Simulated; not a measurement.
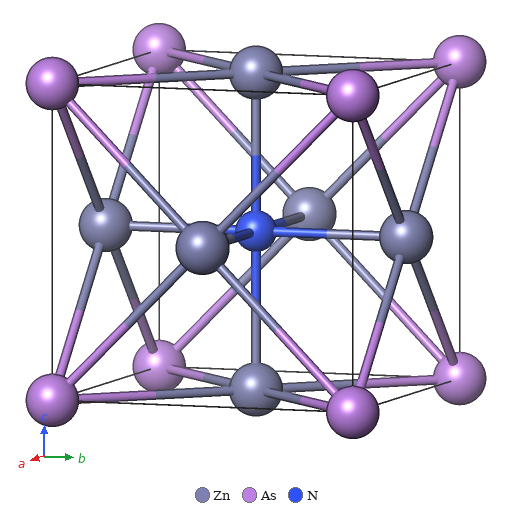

System: Zn₃AsN, space group Pm-3m (No. 221) (cell built by us, not taken from a database). The picture shows the cell.

Input of the run:
```
crystal:
  lattice:
    - [4.173407425, 0.0, 0.0]
    - [0.0, 4.173407425, 0.0]
    - [0.0, 0.0, 4.173407425]
  atoms:
    - { symbol: Zn, position: [0.0, 0.5, 0.5] }
    - { symbol: Zn, position: [0.5, 0.0, 0.5] }
    - { symbol: Zn, position: [0.5, 0.5, 0.0] }
    - { symbol: As, position: [0.0, 0.0, 0.0] }
    - { symbol: "N", position: [0.5, 0.5, 0.5] }
basis:
  ecutwfc: 420
kpoints:
  mp_grid: { grid: [8, 8, 8] }
hamiltonian:
  xc: pbe
scf:
  occupations: { method: fermi_dirac, width: 0.15 }
output:
  forces: true
  stress: true
  eigenvalues: true
elastic:
  mode: relaxed_ion
  amplitude: 0.005
```

Computed with an electronic-structure code: elastic stress-strain coefficients at zero temperature from small strains of the given cell, Voigt order xx yy zz yz xz xy, Cartesian axes of the cell vectors; plane waves with PAW datasets, Γ-centred k mesh. Level: PBE, no spin polarisation.

| setting | value |
| --- | --- |
| wave cutoff | 420 eV |
| k mesh | 8×8×8 |
| occupations | Fermi–Dirac |
| smearing width | 0.15 eV |
| ions | relaxed |
| strain amplitude | 0.005 |

What does the calculation give for the Young's modulus as a function of direction in the xy, xz and yz planes?

Over all directions E runs from 34 to 63 GPa, a ratio of 1.84. E is 34 GPa along x, y and z alike, and 63 GPa along the body diagonal x + y + z. The Hill averages are K = 100 GPa and G = 17 GPa, Poisson's ratio 0.42; K/G = 5.72.

Stiffness matrix C (GPa), Voigt order:
```json
{"": "xx", "xx": "115.3", "yy": "91.6", "zz": "91.6", "yz": "0.0", "xz": "0.0", "xy": "0.0"}
{"": "yy", "xx": "91.6", "yy": "115.3", "zz": "91.6", "yz": "0.0", "xz": "0.0", "xy": "0.0"}
{"": "zz", "xx": "91.6", "yy": "91.6", "zz": "115.3", "yz": "0.0", "xz": "0.0", "xy": "0.0"}
{"": "yz", "xx": "0.0", "yy": "0.0", "zz": "0.0", "yz": "22.6", "xz": "0.0", "xy": "0.0"}
{"": "xz", "xx": "0.0", "yy": "0.0", "zz": "0.0", "yz": "0.0", "xz": "22.6", "xy": "0.0"}
{"": "xy", "xx": "0.0", "yy": "0.0", "zz": "0.0", "yz": "0.0", "xz": "0.0", "xy": "22.6"}
```

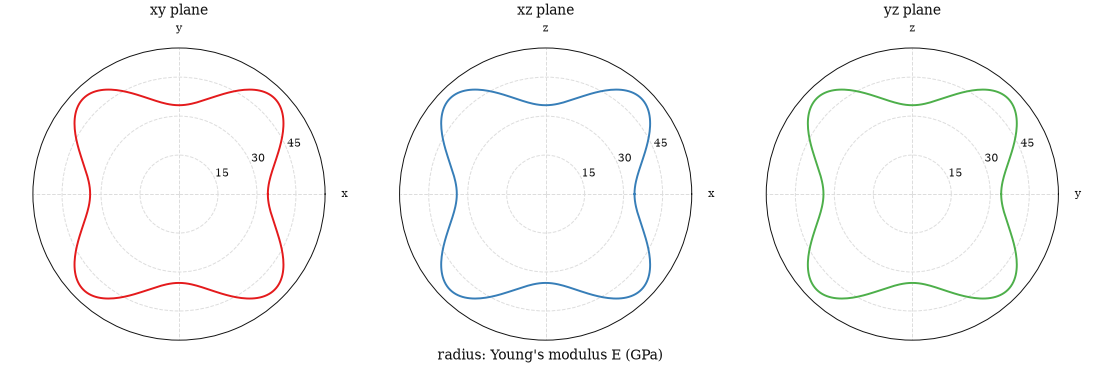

Keep in mind: cell is a saddle point at the zone centre; metal sensitive to the k mesh.

Run time: the PBE elastic-constant run behind this (5 atoms in its input) took 2 min on one thread (processor not recorded). The program was a development build.
